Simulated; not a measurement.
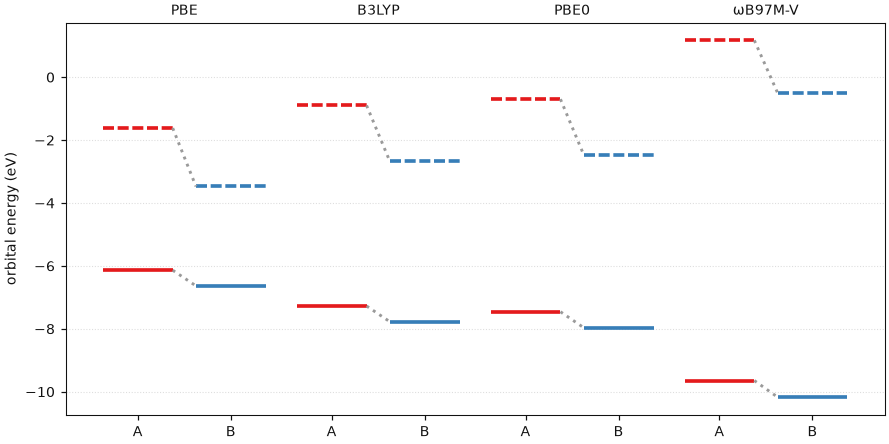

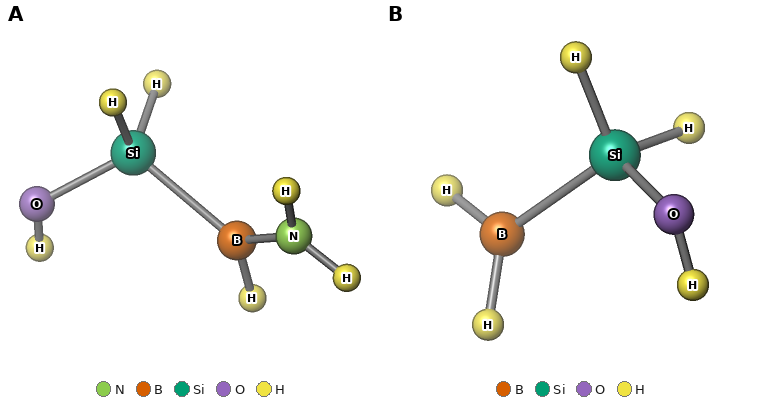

One change: A, BSiNH₆O (SMILES NB[SiH2]O), becomes B, BSiH₅O (SMILES B[SiH2]O). NH₂ on B is replaced by H. HOMO (solid) and LUMO (dashed) computed in def2-TZVPP at PBE0-D4/def2-TZVP geometries, both minima by their frequencies, gas phase. Empty levels above zero depend strongly on the basis.

**What does the change do to HOMO and LUMO?**

PBE: the HOMO falls by 0.50 eV, the LUMO falls by 1.85 eV, and the separation goes from 4.52 to 3.16 eV. B3LYP: the HOMO falls by 0.50 eV, the LUMO falls by 1.78 eV, and the separation goes from 6.38 to 5.10 eV. PBE0: the HOMO falls by 0.51 eV, the LUMO falls by 1.77 eV, and the separation goes from 6.76 to 5.50 eV. ωB97M-V: the HOMO falls by 0.53 eV, the LUMO falls by 1.67 eV, and the separation goes from 10.82 to 9.67 eV.

**Do the functionals agree on the effect?**

They agree on the direction for both levels; the HOMO shift lies between −0.53 and −0.50 eV and the LUMO shift between −1.85 and −1.67 eV, while the separations themselves differ by up to 6.5 eV between functionals.

Known limits of this run: one conformer of each flexible molecule.
